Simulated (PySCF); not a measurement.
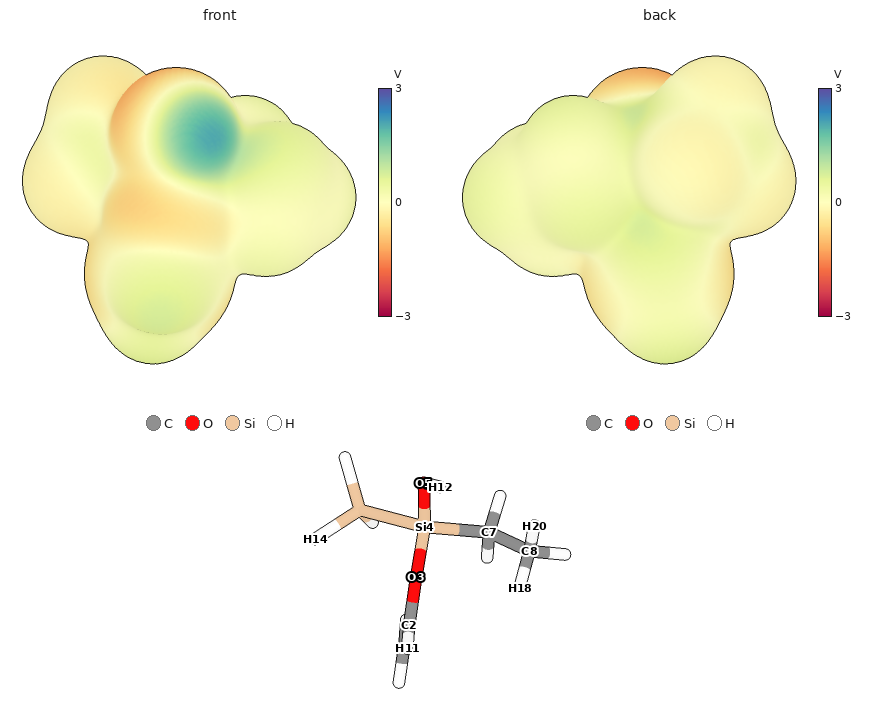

Figure 1: C₄H₁₂O₂Si₂. The electrostatic potential painted on the density surface at 0.001 e/bohr³, seen from the front and from behind; red is negative and blue positive. The bare structure is drawn below in the same view.

Geometry: GFN2-xTB.

These are results of PySCF, PBE0/pcSseg-1, SCF density, gas phase, non-relativistic, not measurements.

```yaml
atoms:
  - { symbol: C, position_ang: [-2.2073, -0.9770, 0.7206] }
  - { symbol: C, position_ang: [-1.4309, -0.3870, 1.6120] }
  - { symbol: O, position_ang: [-0.3786, 0.4048, 1.3591] }
  - { symbol: Si, position_ang: [0.3547, 0.8402, -0.0564] }
  - { symbol: O, position_ang: [1.4378, 1.9450, 0.4489] }
  - { symbol: Si, position_ang: [-1.0275, 1.9499, -1.5181] }
  - { symbol: C, position_ang: [1.2311, -0.7168, -0.7606] }
  - { symbol: C, position_ang: [1.9720, -1.5313, 0.2981] }
  - { symbol: H, position_ang: [-3.0314, -1.5899, 1.0330] }
  - { symbol: H, position_ang: [-2.0466, -0.8595, -0.3365] }
  - { symbol: H, position_ang: [-1.5966, -0.5012, 2.6781] }
  - { symbol: H, position_ang: [1.9332, 1.8160, 1.2552] }
  - { symbol: H, position_ang: [-0.4175, 3.1373, -2.1183] }
  - { symbol: H, position_ang: [-2.2825, 2.3874, -0.8921] }
  - { symbol: H, position_ang: [-1.4323, 1.0840, -2.6366] }
  - { symbol: H, position_ang: [0.5031, -1.3657, -1.2509] }
  - { symbol: H, position_ang: [1.9388, -0.4147, -1.5344] }
  - { symbol: H, position_ang: [1.2863, -1.8583, 1.0778] }
  - { symbol: H, position_ang: [2.4310, -2.4146, -0.1438] }
  - { symbol: H, position_ang: [2.7580, -0.9378, 0.7617] }
```

### Describe the electrostatic potential map.

The most negative region (about −1.2 V) lies over O5, the most positive (about +2.0 V) over H12. O5 is a likely acceptor of a hydrogen bond.

### How polar is the molecule by this calculation?

Its dipole moment is 1.69 D.

Time and hardware: the PBE0/pcSseg-1 NMR shielding run behind this (20 atoms in its input) took 92 s of wall time on one thread of Arm Neoverse N1, with a peak memory of 0.96 GiB. The host was shared with other jobs.
